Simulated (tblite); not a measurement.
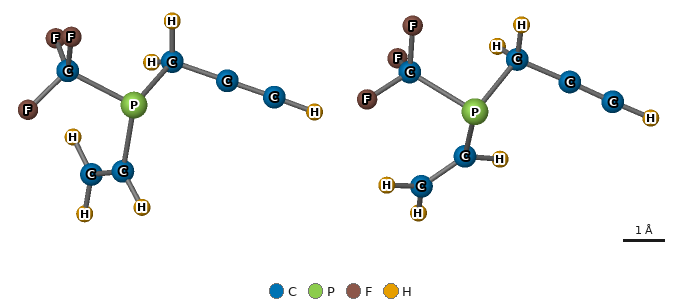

Two geometries of C6H6F3P, drawn at one scale. One is the start of a relaxation, the other its converged end. The picture is a ball-and-stick view, seen at a tilt.

All numbers below come from GFN2-xTB geometry optimisation, gas phase (tblite 0.8.0). 

Q: Which one is relaxed?

A: The right one is the relaxed one. The atom that moves furthest after the best rigid fit is an H atom (1.98 Å). By element the largest moves are H 1.98 Å, F 0.77 Å, C 0.62 Å, P 0.20 Å. Some distances before and after: C–F 1.396 → 1.344 Å, C–C 1.234 → 1.197 Å, C–P 1.857 → 1.821 Å, C–P 1.868 → 1.897 Å. Bond angles that change, for instance: C–P–C 109.7° → 97.0°, C–P–C 106.2° → 94.2°, C–P–C 107.9° → 97.8°. Groups turn about C–P by about 90°, C–P by about 40°. After 162 geometry steps the energy has fallen by 21.5 kcal/mol.

Run time: the GFN2-xTB geometry optimisation behind this (16 atoms in its input) needed 1.3 s of wall time on one thread of Arm Neoverse V1, with a peak memory of 0.18 GiB. The host was shared, so the time is rough.
